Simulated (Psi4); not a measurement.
**Single-point calculation, with input and output: C$_{2}$H$_{5}$AlF (part 1 of 2)**

C$_{2}$H$_{5}$AlF, multiplicity 2, SMILES [CH2][Al]([CH3])[F], computed with B3LYP/def2-SVP, UKS, dispersion D3(BJ) (Psi4 1.11).

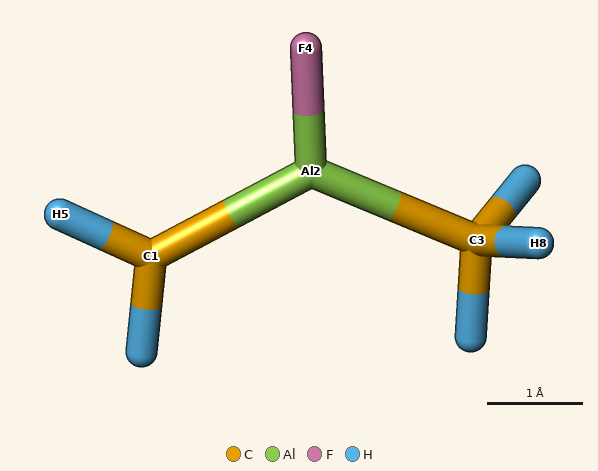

The input geometry (stick view, seen at a tilt; atoms are numbered from 1 in the order of the input). Sticks mark near contacts.

**The input (calc.py)**
```python
import psi4

psi4.set_memory(1600000000)
psi4.set_num_threads(1)
psi4.set_output_file('psi4.out', False)

geom = psi4.geometry("""
0 2
C     -0.707463     1.440373    -1.019260
Al    -0.133863    -0.375827    -0.795760
C      0.586037    -1.149427     0.830040
F     -0.253200    -1.209400    -1.924700
H     -1.107863     1.842073    -1.948060
H     -0.670063     2.189673    -0.230260
H     -0.030363    -1.986927     1.171340
H      1.590137    -1.550527     0.660840
H      0.646837    -0.423427     1.644440
symmetry c1
""")

psi4.set_options({
    'basis': 'def2-SVP',
    'reference': 'uks',
})

psi4.set_options({'reference': 'uhf', 'stability_analysis': 'follow', 'max_attempts': 5})
psi4.energy('scf')
psi4.set_options({'reference': 'uks', 'stability_analysis': 'none', 'guess': 'read', 'guess_mix': False})

e, wfn = psi4.energy('b3lyp-d3bj2b', return_wfn=True)
print(f'b3lyp-d3bj2b energy: {e:.10f} Eh')
```

Run on 1 thread of AMD EPYC (Zen 3), 176 GiB of memory available, shared host.

Run as:
```bash
python calc.py
```

**What the program printed**
```
Psi4 1.11 release

   => Loading Basis Set <=

    Name: DEF2-SVP
    Role: ORBITAL
    Keyword: BASIS

         ---------------------------------------------------------
                                   SCF
                              UHF Reference
                        1 Threads,   1525 MiB Core
         ---------------------------------------------------------

  ==> Geometry <==

    Molecular point group: c1
    Full point group: C1

    Geometry (in Angstrom), charge = 0, multiplicity = 2:

       Center              X                  Y                   Z               Mass
    ------------   -----------------  -----------------  -----------------  -----------------
         C           -0.581531043028     1.834330018991    -0.232803450980    12.000000000000
         AL          -0.007931043028     0.018130018991    -0.009303450980    26.981538530000
         C            0.711968956972    -0.755469981009     1.616496549020    12.000000000000
         F           -0.127268043028    -0.815442981009    -1.138243450980    18.998403162730
         H           -0.981931043028     2.236030018991    -1.161603450980     1.007825032230
         H           -0.544131043028     2.583630018991     0.556196549020     1.007825032230
         H            0.095568956972    -1.592969981009     1.957796549020     1.007825032230
         H            1.716068956972    -1.156569981009     1.447296549020     1.007825032230
         H            0.772768956972    -0.029469981009     2.430896549020     1.007825032230

  Running in c1 symmetry.

  Rotational constants: A =      0.25517  B =      0.17460  C =      0.10568 [cm^-1]
  Rotational constants: A =   7649.73723  B =   5234.34196  C =   3168.23516 [MHz]
  Nuclear repulsion =  152.987463592966151

  Charge       = 0
  Multiplicity = 2
  Electrons    = 39
  Nalpha       = 20
  Nbeta        = 19

  ==> Algorithm <==

  SCF Algorithm Type is DF.
  DIIS enabled.
  MOM disabled.
  Fractional occupation disabled.
  Guess Type is SAD.
  Energy threshold   = 1.00e-06
  Density threshold  = 1.00e-06
  Integral threshold = 1.00e-12

  ==> Primary Basis <==

  Basis Set: DEF2-SVP
    Blend: DEF2-SVP
    Number of shells: 41
    Number of basis functions: 85
    Number of Cartesian functions: 89
    Spherical Harmonics?: true
    Max angular momentum: 2

   => Loading Basis Set <=

    Name: (DEF2-SVP AUX)
    Role: JKFIT
    Keyword: DF_BASIS_SCF

  ==> Integral Setup <==

  DFHelper Memory: AOs need 0.027 GiB; user supplied 1.118 GiB.
  SCF_SUBTYPE=INCORE selected. In-core MEM_DF algorithm will be used.
  Using in-core AOs.

  ==> MemDFJK: Density-Fitted J/K Matrices <==

    J tasked:                   Yes
    K tasked:                   Yes
    wK tasked:                   No
    Memory [MiB]:              1144
    Algorithm:                 Core
    Schwarz Cutoff:           1E-12
    Mask sparsity (%):       1.4118
    Fitting Condition:        1E-10

   => Auxiliary Basis Set <=

  Basis Set: (DEF2-SVP AUX)
    Blend: DEF2-UNIVERSAL-JKFIT
    Number of shells: 143
    Number of basis functions: 445
    Number of Cartesian functions: 526
    Spherical Harmonics?: true
    Max angular momentum: 4

  Minimum eigenvalue in the overlap matrix is 1.0252248187E-02.
  Reciprocal condition number of the overlap matrix is 1.9341555162E-03.
    Using symmetric orthogonalization.

  ==> Pre-Iterations <==

  SCF Guess: Superposition of Atomic Densities via on-the-fly atomic UHF (no occupation information).

   -------------------------
    Irrep   Nso     Nmo
   -------------------------
     A         85      85
   -------------------------
    Total      85      85
   -------------------------

  ==> Iterations <==

                           Total Energy        Delta E     RMS |[F,P]|

   @DF-UHF iter SAD:  -418.64074255792508   -4.18641e+02   0.00000e+00
   @DF-UHF iter   1:  -419.64287248358187   -1.00213e+00   6.24400e-03 ADIIS/DIIS
   @DF-UHF iter   2:  -419.75338222073094   -1.10510e-01   3.09905e-03 ADIIS/DIIS
   @DF-UHF iter   3:  -419.77940745356545   -2.60252e-02   4.39316e-04 ADIIS/DIIS
   @DF-UHF iter   4:  -419.78059967729081   -1.19222e-03   1.66337e-04 ADIIS/DIIS
   @DF-UHF iter   5:  -419.78077181377614   -1.72136e-04   5.21281e-05 DIIS
   @DF-UHF iter   6:  -419.78080248700741   -3.06732e-05   2.56775e-05 DIIS
   @DF-UHF iter   7:  -419.78081210510157   -9.61809e-06   1.19044e-05 DIIS
   @DF-UHF iter   8:  -419.78081455330516   -2.44820e-06   2.88634e-06 DIIS
   @DF-UHF iter   9:  -419.78081466884947   -1.15544e-07   7.96775e-07 DIIS
  Energy and wave function converged.

    Wavefunction stable under totally symmetric rotations.
    Lowest totally symmetric eigenvalue: 0.142888
    Lowest UHF->UHF stability eigenvalues:
       A 0.142888

    Stability analysis over.

  ==> Post-Iterations <==

   @Spin Contamination Metric:   7.810421932E-03
   @S^2 Expected:                7.500000000E-01
   @S^2 Observed:                7.578104219E-01
   @S   Expected:                5.000000000E-01
   @S   Observed:                5.000000000E-01

    Orbital Energies [Eh]
    ---------------------

    Alpha Occupied:

       1A    -58.411554     2A    -26.250533     3A    -11.224435
       4A    -11.194639     5A     -4.866115     6A     -3.191485
       7A     -3.182771     8A     -3.177558     9A     -1.568233
      10A     -0.912603    11A     -0.901749    12A     -0.716332
      13A     -0.673014    14A     -0.670991    15A     -0.562791
      16A     -0.537816    17A     -0.537542    18A     -0.503662
      19A     -0.416903    20A     -0.382328

    Alpha Virtual:

      21A      0.111641    22A      0.126101    23A      0.196737
      24A      0.202169    25A      0.242516    26A      0.261544
      27A      0.262033    28A      0.280305    29A      0.313911
      30A      0.368486    31A      0.489120    32A      0.553271
      33A      0.584172    34A      0.592842    35A      0.651797
      36A      0.670624    37A      0.701493    38A      0.735625
      39A      0.739431    40A      0.799716    41A      0.820369
      42A      0.848406    43A      0.892425    44A      0.913941
      45A      0.925960    46A      0.938412    47A      0.948217
      48A      0.961979    49A      1.112469    50A      1.154949
      51A      1.271855    52A      1.456390    53A      1.494282
      54A      1.551768    55A      1.599297    56A      1.644328
      57A      1.719658    58A      1.755806    59A      1.821190
      60A      1.916295    61A      1.940659    62A      2.042232
      63A      2.053600    64A      2.087864    65A      2.140066
      66A      2.224932    67A      2.262904    68A      2.290750
      69A      2.313088    70A      2.374738    71A      2.494567
      72A      2.589092    73A      2.739228    74A      2.758837
      75A      2.781164    76A      3.039868    77A      3.147652
      78A      3.271514    79A      3.294741    80A      3.299143
      81A      3.458150    82A      3.470375    83A      3.592693
      84A      3.672985    85A      3.882440

    Beta Occupied:

       1A    -58.411759     2A    -26.250377     3A    -11.204268
       4A    -11.194939     5A     -4.866505     6A     -3.191851
       7A     -3.181800     8A     -3.178425     9A     -1.567867
      10A     -0.908996    11A     -0.822283    12A     -0.715866
      13A     -0.672791    14A     -0.668543    15A     -0.550571
      16A     -0.537290    17A     -0.536004    18A     -0.486284
      19A     -0.408090

    Beta Virtual:

      20A      0.060779    21A      0.117619    22A      0.195579
      23A      0.197914    24A      0.208322    25A      0.246962
      26A      0.262116    27A      0.269085    28A      0.283665
      29A      0.316265    30A      0.375814    31A      0.495794
      32A      0.555360    33A      0.596991    34A      0.599475
      35A      0.659868    36A      0.670901    37A      0.713553
      38A      0.747445    39A      0.817307    40A      0.825897
      41A      0.851755    42A      0.867160    43A      0.907949
      44A      0.919049    45A      0.932193    46A      0.938878
      47A      0.959513    48A      0.966660    49A      1.112891
      50A      1.164298    51A      1.272537    52A      1.486493
      53A      1.509252    54A      1.552585    55A      1.600650
      56A      1.645134    57A      1.720177    58A      1.793406
      59A      1.821274    60A      1.915049    61A      1.947448
      62A      2.042373    63A      2.053819    64A      2.097366
      65A      2.140560    66A      2.262881    67A      2.267716
      68A      2.302750    69A      2.321570    70A      2.422778
      71A      2.543327    72A      2.588895    73A      2.747450
      74A      2.758670    75A      2.782818    76A      3.039830
      77A      3.159350    78A      3.278931    79A      3.294616
      80A      3.300013    81A      3.458647    82A      3.470961
      83A      3.593334    84A      3.673147    85A      3.882969

    Final Occupation by Irrep:
              A
    DOCC [    19 ]
    SOCC [     1 ]
    NA   [    20 ]
    NB   [    19 ]

  @DF-UHF Final Energy:  -419.78081466884947

   => Energetics <=

    Nuclear Repulsion Energy =            152.9874635929661508
    One-Electron Energy =                -886.2989610019200200
    Two-Electron Energy =                 313.5306827401043961
    Total Energy =                       -419.7808146688494730

  UHF NO Occupations:
  HONO-2 :   18  A 1.9992887
  HONO-1 :   19  A 1.9972622
  HONO-0 :   20  A 1.0000000
  LUNO+0 :   21  A 0.0027378
  LUNO+1 :   22  A 0.0007113
  LUNO+2 :   23  A 0.0004253
  LUNO+3 :   24  A 0.0000306

Computation Completed

Properties will be evaluated at   0.000000,   0.000000,   0.000000 [a0]

Properties computed using the SCF density matrix

 Multipole Moments:

 ------------------------------------------------------------------------------------
     Multipole            Electronic (a.u.)      Nuclear  (a.u.)        Total (a.u.)
 ------------------------------------------------------------------------------------

 L = 1.  Multiply by 2.5417464519 to convert [e a0] to [Debye]
 Dipole X            :         -1.1023199            1.1195802            0.0172603
 Dipole Y            :         -2.4171118            2.6654847            0.2483729
 Dipole Z            :         -5.7078920            5.9859067            0.2780147
 Magnitude           :                                                    0.3732013

 ------------------------------------------------------------------------------------

	total time  =          6 seconds =       0.10 minutes

   => Loading Basis Set <=

    Name: DEF2-SVP
    Role: ORBITAL
    Keyword: BASIS

   => B3LYP-D3(BJ): Empirical Dispersion <=

        s6 =       1.000000
        s8 =       1.988900
        a1 =       0.398100
        a2 =       4.421100

         ---------------------------------------------------------
                                   SCF
                              UKS Reference
                        1 Threads,   1525 MiB Core
         ---------------------------------------------------------

  ==> Geometry <==

    Molecular point group: c1
    Full point group: C1
```

The Psi4 run behind this (9 atoms in its input) took 25 s of wall time on one thread of AMD EPYC 7R43 (Zen 3). The machine was shared, so the time is rough.
